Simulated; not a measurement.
Given this structure, the input geometry of an electronic-structure calculation (not necessarily at equilibrium); the starting structure was generated, so it need not be a known form of this composition, written in its standard cell:

```
CELL_PARAMETERS angstrom
3.92890 0.00000 0.00000
0.00000 3.92890 0.00000
0.00000 0.00000 3.92890
ATOMIC_POSITIONS crystal
Ac 0.00000 0.00000 0.00000
As 0.50000 0.50000 0.50000
```

> What does the kinematic electron diffraction pattern along [110] look like at 200 kV (B = 1 Å²)?

The spots form a rectangular net whose two shortest vectors correspond to d = 3.93 Å and 2.78 Å, 90.0° apart. They are 0 0 1 and 1 -1 0. The pattern has symmetry 2mm. No reflection of this zone is absent.

Strongest reflections with d > 0.84 Å, one of each family (|F|² from tabulated Gaussian fits of the electron scattering factors, times a small damping for the curvature of the Ewald sphere):

```csv
hkl,d (Å),I (strongest = 100)
1 -1 0,2.778,100
0 0 2,1.964,51
1 -1 2,1.604,32
0 0 1,3.929,26
2 -2 0,1.389,22
2 -2 2,1.134,12
```

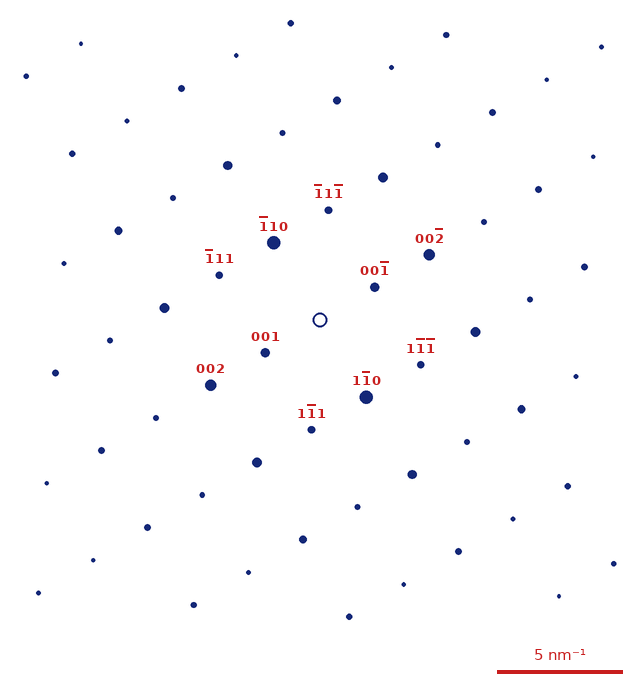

Calculated pattern, seen from the source side with [110] pointing towards the source.

Run time: the PBE single point behind this (2 atoms in its input) took 3 s on 2 threads (processor not recorded). The program was a development build.
